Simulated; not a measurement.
**AlH: single-point calculation**

System: AlH.
Method: MP2/def2-TZVPP, RHF.

The geometry was optimised with wB97X-V/def2-SVP.

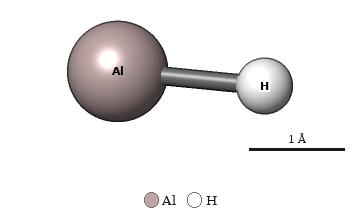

Figure 1. The structure as given in the input (ball-and-stick view, seen at a tilt). Sticks mark near contacts. Bond lengths as drawn: Al–H 1.66 Å.

## Input
```yaml
crystal:
  periodic: [false, false, false]
  atoms:
    - symbol: Al
      position_ang: [0.847508, 0.813473, 0.134946]
    - symbol: H
      position_ang: [0.180892, 2.061827, -0.729546]
basis:
  gaussian:
    orbitals: def2-TZVPP
correlation:
  method: mp2
  frozen_orbitals: {Al: 5, H: 0}
```

Command:
```bash
dft run input.yaml --threads 1 --pin off --max-ram 3480MiB --events-out events.jsonl --progress --plain --runs-dir runs
```

## The program's output
```
Functional definition: HF
  name "HF"
  exchange = exact_x
  correlation = 0
331 factors; integrals over basis functions are off by at most 9.9e-4 eV
mean field evaluation 1: about -6597.3026 eV, gradient 6.8e0 eV
mean field evaluation 2: about -6597.3035 eV, gradient 6.8e0 eV
mean field evaluation 4: about -6597.6123 eV, gradient 4.8e-1 eV
mean field evaluation 8: about -6597.6140 eV, gradient 1.0e-3 eV
mean field -6597.61397990 eV, -242.4578417378 hartree, gradient 8.6e-7 eV, S^2 0.000000; 0 other end points of the search recorded, 0 dependent functions left out; unrestricted orbitals would lower it
mean field evaluation 16: about -6597.6235 eV, gradient 1.6e-1 eV
5 core orbitals not correlated: weight in the atoms' cores, before any rotation towards them, 1.000 or more for the frozen orbitals, at most 0.000 for the correlated occupied ones
reference -6597.61397990 eV, -242.4578417378 hartree; 2, 2 occupied and 49, 49 virtual orbitals, 331 factors
second order -1.68364273 eV of doubles, -0.00000000 eV of singles
Total energy: -6599.29762263 eV, -242.5197144670 hartree
```

## Results in brief

| quantity | value |
| --- | --- |
| outcome | converged |
| total energy | −242.519714 hartree |
| SCF energy | −242.457842 hartree |
| MP2 energy | −242.519714 hartree |
| correlation energy | −0.061873 hartree |
| basis functions | 56 |
| SCF solution under orbital rotations | stable within restricted orbitals |
| hardware | 1 thread of Arm Neoverse V2, 112 GiB of memory available, shared host |
| peak memory | 0.085 GiB |

Time and hardware: the run behind this (2 atoms in its input) took 0.16 s of wall time on one thread of Arm Neoverse V2. The machine was shared, and the program was a development build.
